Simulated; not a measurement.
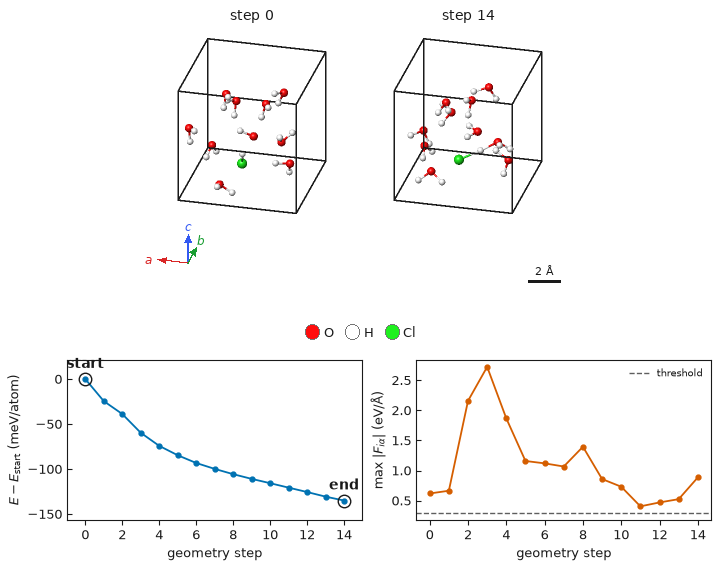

First and last geometry of a relaxation of an amorphous cell of composition H21ClO10, with the history of the run. Style: ball-and-stick. Shown: the cell of the calculation, from a free direction.

The cell holds 10 H2O + 1 HCl. The run prepares the start of a later molecular dynamics calculation, from a guessed geometry.

These are results of an electronic-structure code, DFT PBE, scalar-relativistic, plane waves, PAW, not measurements. Set-up: plane-wave cutoff 420 eV; k-point mesh 1 × 1 × 1; occupations fermi dirac; smearing width 0.05 eV; no spin polarisation; atoms relaxed in a fixed cell; force threshold 0.3 eV/Å; at most 15 steps.

> Read the history and describe the run.

The relaxation stopped without meeting its thresholds, so the last structure isn't shown to be converged. It used up its limit of 15 steps. After 14 geometry steps the energy has fallen by 135 meV per atom. The largest force component goes from 0.62 to 0.89 eV/Å. An H atom moves most: 1.72 Å along [−2 2 −1]. Largest moves by element: H 1.72 Å, O 1.40 Å, Cl 0.27 Å. The lattice vectors keep their values. Near-neighbour distances that change, for instance: H–O 2.602 → 1.261 Å, Cl–H 1.280 → 1.534 Å, H–O 0.969 → 1.006 Å, H–O 0.969 → 0.979 Å. New near contacts form: H–O (2.60 → 1.26 Å).

Limits of the set-up: the periodic images lie only 7.7 Å apart, so the values are limited by the cell's size.

The PBE relaxation behind this (32 atoms in its input) lasted 46 s of wall time on one thread of Arm Neoverse V1, with a peak memory of 0.43 GiB. The command was `dft run input.yaml --threads 1 --pin off --max-ram 3072MiB --backend cpu --events-out ev --progress --plain --runs-dir out`. The host was shared, and the program was a development build.
